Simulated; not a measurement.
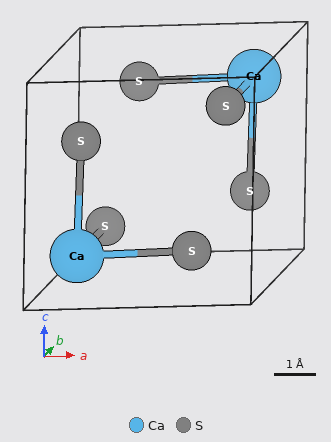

Figure 1. The structure (ball-and-stick view of the cell of the calculation, seen slightly off an axis). Near neighbours in the crystal (not all of them lie inside the picture): Ca has 9 S at 2.85 to 3.25 Å; S has 3 Ca at 2.85 to 3.25 Å and 2 S at 2.36 Å.

Run report: CaS3, single-point calculation

- system: CaS3 (R-3m, 8 atoms in the cell)
- method: DFT, PBE, plane waves, PAW, no spin polarisation

The structure was made by swapping elements on the sites of another compound; it need not be a known phase.

The program's output
```
Engine: dft, aarch64-unknown-linux-gnu
Pseudopotentials: kind: paw
Pseudopotential: Ca, paw, valence charge 10, recommended cutoff 420 eV (normal), Ca.paw
Pseudopotential: S, paw, valence charge 6, recommended cutoff 420 eV (normal), S.paw
Functional definition: PBE
  parameter kappa = 0.804
  parameter beta = 0.06672455060314922
  exchange = pbe_x(kappa = kappa, mu = beta*pi^2/3)
  correlation = pbe_c(beta = beta)
Crystal: 8 atoms, lattice volume = 187.856 Å³
Basis set: ecut = 420 eV, 3647 PW (Γ), exchange–correlation on 80×80×80 points (8 copies of the dense FFT grid, shifted against one another)
Bands: 36, of which v1, the nominal top of the filled ones, is band 28 counted from 1 (27 counted from 0)
Symmetry: 12 space group operations
Space group: R-3m (ITA 166), of the structure as read, at distance tolerance 5.7e-5 Å
k-points: 6 of 27
Non-local potential: Ca, projectors of the file, l = 0: 3, l = 1: 2, l = 2: 2
Non-local potential: S, projectors of the file, l = 0: 2, l = 1: 2, l = 2: 2
PAW form: soft (Blöchl's): semilocal exchange-correlation on the pseudo side does not see the compensation charge
PAW one-centre angular grid: Ca, 110 points (default); XC on 64 Gauss nodes
PAW one-centre angular grid: S, 110 points (default); XC on 64 Gauss nodes
Initial density: superposition of atomic densities (neutral atoms: chi_scale 0, normalization atom), corrected by the library's trained network
Initial wavefunctions: pseudopotential atomic-orbital guess
Functional: x = pbe(κ = 0.804, μ = 0.2195149727645171), c = pbe(β = 0.06672455060314922)
SCF iter   1: F=—  HF=-9050.657774 eV  |F-HF|=—  |Δ(HF+E_count)|=         —  Δρ=4.02e-3  dr2=2.83e-2  ethr=1.77e-3  ⟨swp⟩=9.2  Hψ=1089  notcnv=0
preconditioner: auto → Resta (q_TF=auto, 2.230 Å⁻¹)  ε∞=5.0  [insulator: Δε(μ)=0.260 eV  Ē_g=8.589 eV  σ=0.100 eV  W_gap=0.72  n_scr=32 (ndim 8)  ℏωp=17.1 eV  f_vac=0.009  D(μ)=2.89/eV (n_scr^D=18)  ε∞_Penn≈5.0]
SCF iter   2: F=—  HF=-9050.654994 eV  |F-HF|=—  |Δ(HF+E_count)|=   2.78e-3  Δρ=2.02e-3  dr2=8.46e-3  ethr=5.05e-5  ⟨swp⟩=2.7  Hψ=382  notcnv=0
SCF iter   3: F=—  HF=-9050.654693 eV  |F-HF|=—  |Δ(HF+E_count)|=   3.01e-4  Δρ=3.38e-4  dr2=3.34e-4  ethr=1.51e-5  ⟨swp⟩=2.0  Hψ=310  notcnv=0
automatic band count: iteration 3 solves 34 bands in place of 36: the levels show a gap, and the empty bands left out lie too high to hold charge; the band table lists the bands solved (type scf.n_extra_bands for more)
SCF iter   4: F=—  HF=-9050.654792 eV  |F-HF|=—  |Δ(HF+E_count)|=   9.91e-5  Δρ=1.30e-4  dr2=5.02e-5  ethr=5.97e-7  ⟨swp⟩=2.0  Hψ=279  notcnv=0
SCF iter   5: F=—  HF=-9050.655113 eV  |F-HF|=—  |Δ(HF+E_count)|=   3.21e-4  Δρ=3.22e-5  dr2=2.71e-6  ethr=8.97e-8  ⟨swp⟩=2.7  Hψ=352  notcnv=0
SCF iter   6: F=—  HF=-9050.655116 eV  |F-HF|=—  |Δ(HF+E_count)|=   2.80e-6  Δρ=6.97e-6  dr2=1.01e-7  ethr=4.84e-9  ⟨swp⟩=2.0  Hψ=316  notcnv=0
SCF iter   7: F=-9050.655116 eV  HF=-9050.655116 eV  |F-HF|=6.36e-9  |Δ(HF+E_count)|=   1.20e-7  Δρ=2.21e-6  dr2=1.30e-8  ethr=1.79e-10  ⟨swp⟩=9.3  Hψ=844  notcnv=0
SCF 1 converged in 7 iterations: F = -9050.655116 eV  dr2 = 1.30e-8
  greatest PAW one-centre occupation: 0.995 electrons in one spin orbital (limit 2), on the Ca atom at site 1 (counted from 0), in its partial waves of l = 0
```

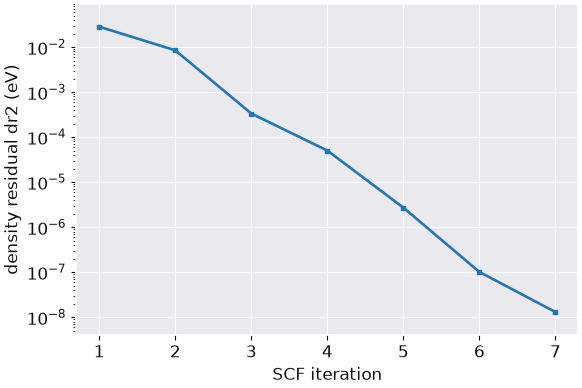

Figure 2. Convergence of the self-consistent field: density residual dr2 against the SCF iteration. The residual falls at every step.

```
SCF converged after 7 iterations
Free energy (F): -9050.655116 eV
Harris-Foulkes:  -9050.655116 eV  (|F-HF|=6.36e-9)
Internal energy: -9050.640546 eV  (E = F + TS)
E sigma→0 (E₀):  -9050.647831 eV
Entropy (-TS):   -0.014570 eV (-1.821 meV/atom)
Fermi energy:    6.230367 eV
--- Per-component energies (eV) ---
  E_band       = -337.507521
  E_kinetic    = 1189.140422
  E_local      = -2447.736731  (includes V_loc(G=0)·N_el)
  E_nonlocal   = 300.765992
  E_hartree    = 821.135697
  E_xc         = -854.658266
  E_vxc        = -863.563769  (∫ρ·V_xc dr)
  E_paw        = -5317.734734  (= ΣΔE_a)
  E_vpaw       = -158.386662  (= ΣTr[D̂ρ^β])
  E_aug_tail   = -0.000003  (compensation charges beyond the density's cutoff)
  E_ewald      = -2741.552923
  E_smearing   = -0.014570  (= −TS)
  E_closure    = -0.000000  (closes the sum)
  Σ components = -9050.655116   (vs F -9050.655116, Δ=0.00e0)
--- Forces (eV/Å), atoms counted from 1 ---
  atom   1  Ca    -0.00000000     0.00000000    -0.00730821
  atom   2  Ca     0.00000000    -0.00000000     0.00730821
  atom   3  S      0.00363319    -0.00209762     0.02941022
  atom   4  S     -0.00000000     0.00419525     0.02941022
  atom   5  S     -0.00363319    -0.00209762     0.02941022
  atom   6  S     -0.00363319     0.00209762    -0.02941022
  atom   7  S      0.00363319     0.00209762    -0.02941022
  atom   8  S      0.00000000    -0.00419525    -0.02941022
  max |Σ_I F_I| component: 1.14e-17 eV/Å
--- Stress (GPa, compression-positive) ---
        0.083960       0.000000       0.000000
        0.000000       0.083960       0.000000
        0.000000       0.000000      -0.013304
  P = ⅓ Tr σ = 0.0515 GPa (0.515 kbar)
--- Band table (eV; the first three rows and the last of 6) ---
  k-point 0: bands = ["-34.9507", "-34.9477", "-16.0274", "-15.9880", "-15.9699", "-15.9699", "-15.9624", "-15.9624", "-9.1907", "-8.0221", "-8.0221", "-5.9132", "-5.9132", "-4.4306", "0.1104", "0.5732", "1.0965", "1.0965", "2.1453", "2.1453", "2.8501", "3.1193", "3.1193", "3.5443", "3.5443", "4.6848", "5.4874", "5.4874", "6.4467", "7.2266", "7.2266", "7.8310", "9.0156", "9.1440"]
  k-point 1: bands = ["-34.9504", "-34.9479", "-16.0329", "-15.9901", "-15.9783", "-15.9697", "-15.9627", "-15.9621", "-9.0388", "-8.1397", "-7.9813", "-5.9941", "-5.9182", "-4.3422", "-0.0514", "0.8452", "1.0916", "1.2524", "1.7516", "2.2357", "2.4612", "2.7990", "2.8426", "3.2919", "3.8247", "4.7792", "5.5489", "6.0900", "6.7297", "7.0603", "7.5179", "8.5735", "8.5934", "9.4018"]
  k-point 2: bands = ["-34.9502", "-34.9481", "-16.0391", "-15.9900", "-15.9877", "-15.9694", "-15.9662", "-15.9589", "-8.9322", "-8.0645", "-8.0343", "-6.1450", "-5.8573", "-4.3931", "0.0247", "0.8037", "1.0146", "1.6602", "1.7424", "2.0983", "2.1275", "2.5314", "2.8473", "3.4809", "3.7706", "4.7390", "5.4807", "6.1890", "6.6076", "7.1955", "7.2685", "8.3708", "8.9807", "9.6067"]
  k-point 5: bands = ["-34.9499", "-34.9483", "-16.0457", "-15.9892", "-15.9859", "-15.9841", "-15.9618", "-15.9602", "-8.8171", "-8.0772", "-8.0084", "-6.0997", "-5.9937", "-4.4466", "0.1339", "0.7630", "0.9359", "1.6626", "1.7122", "1.8025", "2.2513", "2.7799", "2.7935", "3.5918", "3.7174", "4.8003", "5.2791", "5.9227", "6.4727", "7.0111", "7.1990", "8.2079", "9.4256", "9.7129"]
```

This output came from the following input.

Input
```yaml
crystal:
  lattice:
    - [3.9112179496, 2.258142736, 3.5449518902]
    - [-3.9112179496, 2.258142736, 3.5449518902]
    - [0.0, -4.5162854721, 3.5449518902]
  atoms:
    - { symbol: Ca, position: [0.1887815794, 0.1887815794, 0.1887815794] }
    - { symbol: Ca, position: [0.8112184206, 0.8112184206, 0.8112184206] }
    - { symbol: S, position: [0.8032040469, 0.3094133024, 0.8032040469] }
    - { symbol: S, position: [0.8032040469, 0.8032040469, 0.3094133024] }
    - { symbol: S, position: [0.3094133024, 0.8032040469, 0.8032040469] }
    - { symbol: S, position: [0.1967959531, 0.6905866976, 0.1967959531] }
    - { symbol: S, position: [0.6905866976, 0.1967959531, 0.1967959531] }
    - { symbol: S, position: [0.1967959531, 0.1967959531, 0.6905866976] }
basis:
  ecutwfc: 420
kpoints:
  mp_grid: { grid: [3, 3, 3] }
hamiltonian:
  xc: pbe
scf:
  occupations: { method: gaussian, width: 0.1 }
output:
  forces: true
  eigenvalues: true
  stress: true
```

Launch command:
```bash
dft run input.yaml --threads 1 --pin off --max-ram 2560MiB --backend cpu --events-out ev --progress --plain --runs-dir out
```

Results in brief

| quantity | value |
| --- | --- |
| outcome | converged |
| space group (tolerance 0.01 Å) | R-3m (166) |
| electrons treated | 56 |
| free energy | −9050.6551 eV |
| Fermi energy | 6.230 eV |
| gap on the k-point mesh | none (metallic) |
| pressure | 0.05 GPa |
| largest force (length of the vector) | 0.030 eV/Å |
| hardware | 1 thread of Arm Neoverse V1, 112 GiB of memory available, shared host |
| wall time | 3.6 s |
| peak memory | 0.36 GiB |

Settings chosen away from the usual ones: kpoints.mp_grid.grid set to [3, 3, 3] (from [6, 6, 6]). These settings are looser than, or depart from, a standard set-up, so the numbers are not reference values for this system.
